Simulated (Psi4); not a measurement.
**C₃O₂: single-point calculation**

- system: C₃O₂, SMILES O=C=C=C=O
- method: PBE/6-311+G**, RKS (Psi4 1.11)

The geometry comes from this level: PBE0-D4/def2-TZVP.

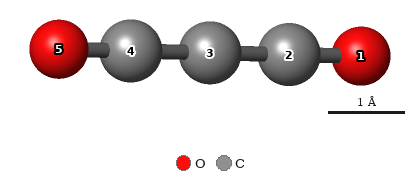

*The structure (ball-and-stick view, seen at a tilt; atoms are numbered from 1 in the order of the input).*

Bond lengths as drawn: C–C 1.27 Å and C–O 1.16 Å.

Input file (job.py):
```python
import psi4

psi4.set_memory(1600000000)
psi4.set_num_threads(1)
psi4.core.set_output_file('run.log', False)

with open('c3o2.xyz') as f:
    atoms = ''.join(f.readlines()[2:])
m = psi4.geometry('0 1\n' + atoms + 'symmetry c1\nno_reorient\nno_com')

psi4.set_options({
    'basis': '6-311+G**',
    'puream': True,
    'e_convergence': 1e-09,
    'd_convergence': 1e-08,
    'scf_type': 'pk',
    'dft_radial_points': 99,
    'dft_spherical_points': 590,
})

E, wfn = psi4.energy('pbe', return_wfn=True)
psi4.oeprop(wfn, 'LOWDIN_CHARGES', 'QUADRUPOLE', 'MAYER_INDICES')
print('E =', round(E, 9))
```

File c3o2.xyz:
```
5
C3O2
O      0.309400    -2.066800     1.252900
C      0.166300    -1.090000     0.652600
C      0.008600    -0.014800    -0.008100
C     -0.146600     1.060500    -0.669200
O     -0.287900     2.037500    -1.269700
```

Run as:
```bash
python job.py
```

Output:
```
=> Loading Basis Set <=

    Name: 6-311+G**
    Role: ORBITAL
    Keyword: BASIS

         ---------------------------------------------------------
                                   SCF
                              RKS Reference
                        1 Threads,   1525 MiB Core
         ---------------------------------------------------------

  ==> Geometry <==

    Molecular point group: c1
    Full point group: C1

    Geometry (in Angstrom), charge = 0, multiplicity = 1:

       Center              X                  Y                   Z               Mass
    ------------   -----------------  -----------------  -----------------  -----------------
         O            0.309400000000    -2.066800000000     1.252900000000    15.994914619570
         C            0.166300000000    -1.090000000000     0.652600000000    12.000000000000
         C            0.008600000000    -0.014800000000    -0.008100000000    12.000000000000
         C           -0.146600000000     1.060500000000    -0.669200000000    12.000000000000
         O           -0.287900000000     2.037500000000    -1.269700000000    15.994914619570

  Running in c1 symmetry.

  Rotational constants: A =    827.39231  B =      0.07417  C =      0.07416 [cm^-1]
  Rotational constants: A = 24804597.38296  B =   2223.51055  C =   2223.31180 [MHz]
  Nuclear repulsion =  123.055122810583683

  Charge       = 0
  Multiplicity = 1
  Electrons    = 34
  Nalpha       = 17
  Nbeta        = 17

  ==> Algorithm <==

  SCF Algorithm Type is PK.
  DIIS enabled.
  MOM disabled.
  Fractional occupation disabled.
  Guess Type is SAD.
  Energy threshold   = 1.00e-09
  Density threshold  = 1.00e-08
  Integral threshold = 1.00e-12

  ==> Primary Basis <==

  Basis Set: 6-311+G**
    Blend: 6-311+G**
    Number of shells: 50
    Number of basis functions: 110
    Number of Cartesian functions: 115
    Spherical Harmonics?: true
    Max angular momentum: 2

  ==> DFT Potential <==

   => LibXC <=

    Version 7.1.2

   => Composite Functional: PBE <=

    PBE GGA Exchange-Correlation Functional

    Deriv               =              1
    GGA                 =           TRUE
    Meta                =          FALSE

    Exchange Hybrid     =          FALSE
    MP2 Hybrid          =          FALSE

   => Exchange Functionals <=

    1.0000     XC_GGA_X_PBE

   => Correlation Functionals <=

    1.0000     XC_GGA_C_PBE

   => LibXC Density Thresholds  <==

    XC_GGA_C_PBE:  1.00E-12
    XC_GGA_X_PBE:  1.00E-15

   => Molecular Quadrature <=

    Radial Scheme          =       TREUTLER
    Pruning Scheme         =           NONE
    Nuclear Scheme         =       TREUTLER

    Blocking Scheme        =         OCTREE
    BS radius alpha        =              1
    Pruning alpha          =              1
    Radial Points          =             99
    Spherical Points       =            590
    Total Points           =         283826
    Total Blocks           =           2133
    Max Points             =            256
    Max Functions          =            103
    Weights Tolerance      =       1.00E-15

  ==> Integral Setup <==

  Using in-core PK algorithm.
   Calculation information:
      Number of atoms:                   5
      Number of AO shells:              50
      Number of primitives:             95
      Number of atomic orbitals:       115
      Number of basis functions:       110

      Integral cutoff                 1.00e-12
      Number of threads:                 1

  Performing in-core PK
  Using 37277130 doubles for integral storage.
  We computed 696792 shell quartets total.
  Whereas there are 813450 unique shell quartets.

  ==> DiskJK: Disk-Based J/K Matrices <==

    J tasked:                  Yes
    K tasked:                   No
    wK tasked:                  No
    Memory [MiB]:             1117
    Schwarz Cutoff:          1E-12

  Cached 3.7% of DFT collocation blocks in 0.024 [GiB].

  Minimum eigenvalue in the overlap matrix is 2.1050400203E-06.
  Reciprocal condition number of the overlap matrix is 2.8960640909E-07.
    Using symmetric orthogonalization.

  ==> Pre-Iterations <==

  SCF Guess: Superposition of Atomic Densities via on-the-fly atomic UHF (no occupation information).

   -------------------------
    Irrep   Nso     Nmo
   -------------------------
     A        110     110
   -------------------------
    Total     110     110
   -------------------------

  ==> Iterations <==

                        Total Energy        Delta E     RMS |[F,P]|

   @RKS iter SAD:  -264.00340442451778   -2.64003e+02   0.00000e+00
   @RKS iter   1:  -264.19182888056179   -1.88424e-01   7.83367e-03 DIIS/ADIIS
   @RKS iter   2:  -264.00989369329079    1.81935e-01   8.67550e-03 DIIS/ADIIS
   @RKS iter   3:  -264.47147335810536   -4.61580e-01   3.27042e-03 DIIS/ADIIS
   @RKS iter   4:  -264.51661499757347   -4.51416e-02   1.47783e-03 DIIS/ADIIS
   @RKS iter   5:  -264.52410707588308   -7.49208e-03   5.77962e-04 DIIS/ADIIS
   @RKS iter   6:  -264.52578969729507   -1.68262e-03   3.91015e-05 DIIS
   @RKS iter   7:  -264.52579772218644   -8.02489e-06   7.86770e-06 DIIS
   @RKS iter   8:  -264.52579797904150   -2.56855e-07   2.74818e-06 DIIS
   @RKS iter   9:  -264.52579802740433   -4.83628e-08   3.01985e-07 DIIS
   @RKS iter  10:  -264.52579802796498   -5.60647e-10   3.01505e-08 DIIS
   @RKS iter  11:  -264.52579802797055   -5.57066e-12   1.96031e-08 DIIS
   @RKS iter  12:  -264.52579802797288   -2.33058e-12   5.60406e-10 DIIS
  Energy and wave function converged.

  ==> Post-Iterations <==

   Electrons on quadrature grid:
      Ntotal   =   34.0000000086 ; deviation = 8.647e-09

    Orbital Energies [Eh]
    ---------------------

    Doubly Occupied:

       1A    -18.830930     2A    -18.830918     3A    -10.023590
       4A    -10.023577     5A     -9.920534     6A     -1.057460
       7A     -1.056855     8A     -0.757920     9A     -0.645963
      10A     -0.480171    11A     -0.473833    12A     -0.444574
      13A     -0.444574    14A     -0.421043    15A     -0.421043
      16A     -0.267341    17A     -0.267341

    Virtual:

      18A     -0.099562    19A     -0.099562    20A     -0.017694
      21A      0.014923    22A      0.036762    23A      0.036762
      24A      0.056198    25A      0.082408    26A      0.082411
      27A      0.090889    28A      0.108384    29A      0.108409
      30A      0.110631    31A      0.136240    32A      0.136240
      33A      0.180296    34A      0.180977    35A      0.243427
      36A      0.262325    37A      0.266668    38A      0.266668
      39A      0.274660    40A      0.274661    41A      0.280871
      42A      0.310251    43A      0.372923    44A      0.515567
      45A      0.518392    46A      0.518401    47A      0.530586
      48A      0.530586    49A      0.660217    50A      0.660217
      51A      0.672220    52A      0.693024    53A      0.848153
      54A      0.890150    55A      0.969594    56A      0.986796
      57A      0.986796    58A      1.004478    59A      1.010122
      60A      1.010133    61A      1.078707    62A      1.078708
      63A      1.090527    64A      1.094999    65A      1.120221
      66A      1.120221    67A      1.157970    68A      1.157970
      69A      1.233317    70A      1.484710    71A      1.484710
      72A      1.542074    73A      1.542074    74A      1.841990
      75A      1.901324    76A      2.124259    77A      2.124262
      78A      2.276745    79A      2.552946    80A      2.552947
      81A      2.653000    82A      2.689967    83A      2.689967
      84A      2.699460    85A      2.699460    86A      2.782068
      87A      2.782077    88A      2.814002    89A      2.814002
      90A      2.926551    91A      3.097796    92A      3.333767
      93A      3.353624    94A      3.353627    95A      3.536513
      96A      3.536515    97A      3.659507    98A      3.698173
      99A      3.882179   100A      4.901988   101A      4.901989
     102A      4.915545   103A      4.915550   104A      5.507471
     105A      5.659840   106A     23.254521   107A     24.181367
     108A     25.188699   109A     49.652165   110A     49.694080

    Final Occupation by Irrep:
              A
    DOCC [    17 ]
    NA   [    17 ]
    NB   [    17 ]

  @RKS Final Energy:  -264.52579802797288

   => Energetics <=

    Nuclear Repulsion Energy =            123.0551228105836827
    One-Electron Energy =                -602.7577281270075673
    Two-Electron Energy =                 248.2806355506610316
    DFT Exchange-Correlation Energy =     -33.1038282622100013
    Empirical Dispersion Energy =           0.0000000000000000
    VV10 Nonlocal Energy =                  0.0000000000000000
    Total Energy =                       -264.5257980279728827

Computation Completed

Properties will be evaluated at   0.000000,   0.000000,   0.000000 [a0]

Properties computed using the SCF density matrix

 Multipole Moments:

 ------------------------------------------------------------------------------------
     Multipole            Electronic (a.u.)      Nuclear  (a.u.)        Total (a.u.)
 ------------------------------------------------------------------------------------

 L = 1.  Multiply by 2.5417464519 to convert [e a0] to [Debye]
 Dipole X            :         -0.6457563            0.6459084            0.0001521
 Dipole Y            :          0.9450258           -0.9452410           -0.0002152
 Dipole Z            :          0.5340827           -0.5340366            0.0000461
 Magnitude           :                                                    0.0002675

 ------------------------------------------------------------------------------------

	total time  =         15 seconds =       0.25 minutes

Properties will be evaluated at   0.000000,   0.000000,   0.000000 [a0]
OEProp: No title given, name of density matrix used for the following properties is 'SCF density'

 Multipole Moments:

 ------------------------------------------------------------------------------------
     Multipole            Electronic (a.u.)      Nuclear  (a.u.)        Total (a.u.)
 ------------------------------------------------------------------------------------

 L = 1.  Multiply by 2.5417464519 to convert [e a0] to [Debye]
 Dipole X            :         -0.6457563            0.6459084            0.0001521
 Dipole Y            :          0.9450258           -0.9452410           -0.0002152
 Dipole Z            :          0.5340827           -0.5340366            0.0000461
 Magnitude           :                                                    0.0002675

 L = 2.  Multiply by 1.3450342976 to convert [e a0^2] to [Debye ang]
 Quadrupole XX       :        -25.5318580            6.1573922          -19.3744658
 Quadrupole XY       :         42.8099362          -42.2446072            0.5653290
 Quadrupole XZ       :        -26.2909807           25.9435209           -0.3474598
 Quadrupole YY       :       -313.3695981          290.1933831          -23.1762150
 Quadrupole YZ       :        180.7170763         -178.3299216            2.3871546
 Quadrupole ZZ       :       -130.3833768          109.6240413          -20.7593355
 Traceless XX        :        130.8964197         -129.1675467            1.7288730
 Traceless YY        :       -156.9413205          154.8684442           -2.0728763
 Traceless ZZ        :         26.0449009          -25.7008976            0.3440033

 ------------------------------------------------------------------------------------
  Lowdin Charges: (a.u.)
   Center  Symbol    Alpha    Beta     Spin     Total
       1     O     3.99727  3.99727  0.00000  0.00547
       2     C     2.94429  2.94429  0.00000  0.11142
       3     C     3.11687  3.11687  0.00000 -0.23373
       4     C     2.94428  2.94428  0.00000  0.11144
       5     O     3.99730  3.99730  0.00000  0.00540

  Total alpha = 17.00000, Total beta = 17.00000, Total charge = -0.00000

  Mayer Bond Indices:

  Irrep: 1 Size: 5 x 5

                 1                   2                   3                   4                   5

    1     0.00000000000000     1.25798822157632     0.23474685897036     0.16473307302864     0.08413911264245
    2     1.25798822157632     0.00000000000000    -0.83918928339563    -1.35791670083265     0.16473218185593
    3     0.23474685897036    -0.83918928339563     0.00000000000000    -0.83985532873986     0.23473545065411
    4     0.16473307302864    -1.35791670083265    -0.83985532873986     0.00000000000000     1.25802825633707
    5     0.08413911264245     0.16473218185593     0.23473545065411     1.25802825633707     0.00000000000000

  Atomic Valences:

 #  #
 Irrep: 1
      1:    1.741607266217770
      2:   -0.774385580796037
      3:   -1.209562302511025
      4:   -0.775010700206794
      5:    1.741635001489554
```

Standard output:
```
Memory set to   1.490 GiB by Python driver.
  Threads set to 1 by Python driver.
E = -264.525798028
```

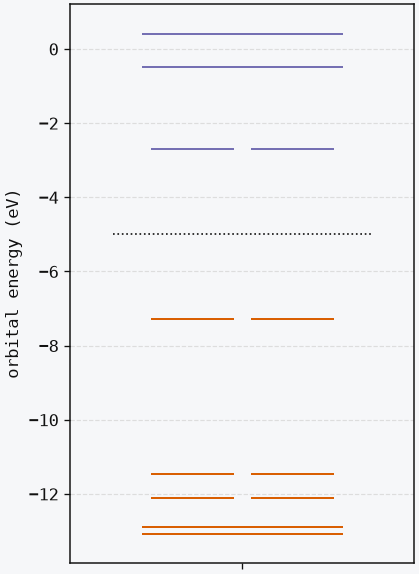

*Orbital energies near the frontier; the dotted line parts filled from empty levels, and levels within 0.02 eV of each other stand side by side.*

Highest filled −7.27 eV, lowest empty −2.71 eV, 4.56 eV apart.

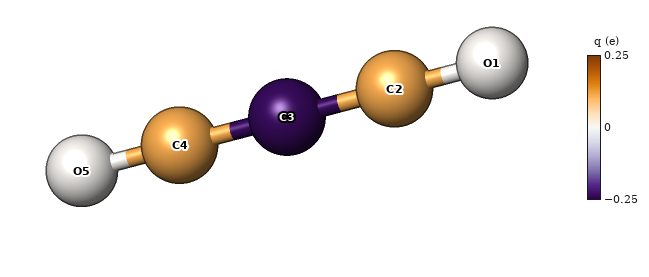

*Löwdin charges, as the colour of each atom (ball-and-stick view, seen at a tilt; atoms are numbered from 1 in the order of the input).*

By element: O +0.01 and C −0.23 to +0.11 e.

Results in brief:

| quantity | value |
| --- | --- |
| outcome | converged |
| total energy | −264.525798 hartree |
| basis functions | 110 |
| HOMO | −7.27 eV |
| LUMO | −2.71 eV |
| dipole moment | 0.00 D |
| hardware | 1 thread of Intel Xeon (Sapphire Rapids), 64 GiB of memory available, shared host |
| wall time | 16 s |
| peak memory | 0.52 GiB |
